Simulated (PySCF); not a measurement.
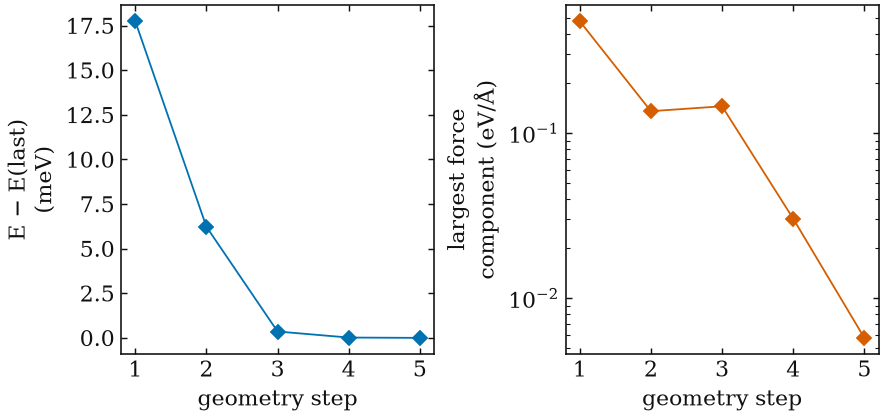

History of a geometry optimisation. The start has point group Cs, which is kept, and the end C2v. A held symmetry can leave a saddle point.

- system: PtOBr2 molecule
- method: RKS-based PBE0, Pt def2-SVP with ECP60, O def2-SVP, Br def2-SVP; non-relativistic Hamiltonian with scalar-relativistic core potentials; density fitting (PySCF 2.14.0)

How did it end, and what did it gain?

The optimisation met its thresholds at geometry 5, counting the start as the first. The energy fell by about 18 meV from the first step to the last. The largest force component goes from about 0.47 eV/Å at the start to 6 × 10⁻³ eV/Å at the end.

Run time: the PySCF run behind this (4 atoms in its input) needed 16 s of wall time on 4 threads (processor not recorded).
